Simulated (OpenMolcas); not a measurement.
# AlHClOF (SMILES [OH][Al]([F])[Cl]): B3LYP5/pc-2

Aim: the electrostatic solvation energy at fixed shape (PCM, heptane) of AlHClOF at B3LYP5/pc-2, from 2 runs. 

Program for the calculation: OpenMolcas 26.06.

3 further runs of the same task are left out: 3 set aside as unsound or not needed.

## Step 1: The system as given

AlHClOF has 5 atoms, charge 0, and is taken as a singlet. SMILES: `[OH][Al]([F])[Cl]`. The shape comes from GFN2-xTB, which is rough for such elements, and wasn't checked as a minimum. This is one conformer, not always the lowest.

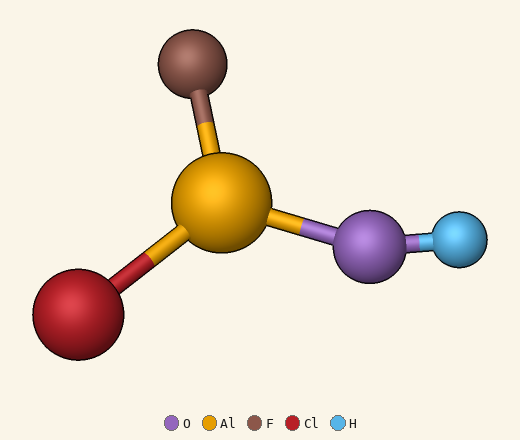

Viewed from a chosen angle; oxygen purple, aluminium amber, fluorine brown, chlorine red, hydrogen blue.

## Step 2: A single-point energy at B3LYP5/pc-2

struct.xyz reads:

```xyz
5

O      0.270550     1.072680    -0.390730
Al    -0.118780    -0.431660     0.129130
F      0.252500    -0.845510     1.686870
Cl    -1.025480    -1.744180    -1.098990
H      0.621210     1.948670    -0.326280
```

calc.input reads:

```
* AlClFHO Kohn-Sham DFT
&GATEWAY
Coord=struct.xyz
Basis=pc-2
Group=Full
&SEWARD
&SCF
KSDFT=B3LYP5
PrOrbitals=1
```

Run with:

```
$ export MOLCAS_MEM=1860
$ pymolcas calc.input > calc.log
```

The program printed:

```text
--- Start Module: gateway ---
[...]
--- Stop Module: gateway /rc=_RC_ALL_IS_WELL_ ---
--- Start Module: seward ---
[...]
      Basis functions          142
--- Stop Module: seward /rc=_RC_ALL_IS_WELL_ ---
[...]
--- Start Module: scf ---
[...]
       Convergence after  14 Iterations
[...]
::    Total KS-DFT energy                            -878.4816473454
[...]
      Total spin, S                                     0.0000000000
[...]
      Total electronic charge=   48.000000
      Total            charge=   -0.000000
[...]
      Dipole Moment (debye):
      Origin of the operator (angstrom)=   -0.2993   -0.7104   -0.0968
                   X=  4.9481E-01               Y=  1.7986E+00               Z= -5.2531E-01           Total=  1.9379E+00
      Quadrupole Moment (debye*angstrom):
[...]
--- Stop Module: scf /rc=_RC_ALL_IS_WELL_ ---
[...]
```

It took 37 s on 1 thread of Arm Neoverse V1, shared host; peak memory 1.1 GiB.

## Step 3: The energy at B3LYP5/pc-2 (PCM heptane)

struct.xyz is that of step 2.

calc.inp reads:

```
&GATEWAY
Coord
struct.xyz
Basis
pc-2
Group
Full
RF-Input
PCM-Model
Solvent=heptane
End of RF-Input
&SEWARD
&SCF
KSDFT
B3LYP5
PrOrbitals
1
```

Run with:

```
$ export MOLCAS_MEM=1860
$ pymolcas calc.inp > calc.log
```

The program printed:

```text
--- Start Module: gateway ---
[...]
--- Stop Module: gateway /rc=_RC_ALL_IS_WELL_ ---
--- Start Module: seward ---
[...]
      Basis functions          142
--- Stop Module: seward /rc=_RC_ALL_IS_WELL_ ---
[...]
--- Start Module: scf ---
[...]
       Convergence after  12 Iterations
[...]
::    Total KS-DFT energy                            -878.4920601179
[...]
      Total spin, S                                     0.0000000000
[...]
      Total electronic charge=   48.000000
      Total            charge=   -0.000000
[...]
      Dipole Moment (debye):
      Origin of the operator (angstrom)=   -0.2993   -0.7104   -0.0968
                   X=  5.6345E-01               Y=  1.9566E+00               Z= -4.9721E-01           Total=  2.0959E+00
      Quadrupole Moment (debye*angstrom):
[...]
--- Stop Module: scf /rc=_RC_ALL_IS_WELL_ ---
[...]
```

It took 39 s on 1 thread of Arm Neoverse V1, shared host; peak memory 1.1 GiB.

## Step 4: Summary of results

At B3LYP5/pc-2:

```
                                        quantity          value
                         gas phase: total energy  -878.48165 Eh
                          gas phase: HOMO energy       -9.17 eV
                          gas phase: LUMO energy       -1.03 eV
                        gas phase: HOMO–LUMO gap        8.14 eV
                      PCM, heptane: total energy  -878.49206 Eh
                       PCM, heptane: HOMO energy       -9.00 eV
                       PCM, heptane: LUMO energy       -0.74 eV
                     PCM, heptane: HOMO–LUMO gap        8.26 eV
energy change from gas to solvent at fixed shape      -0.283 eV
```

The solvent model (PCM, heptane) lowers the energy by 0.28 eV (−27.3 kJ/mol) at the same shape. It holds the electrostatic part alone, without cavity or dispersion terms.
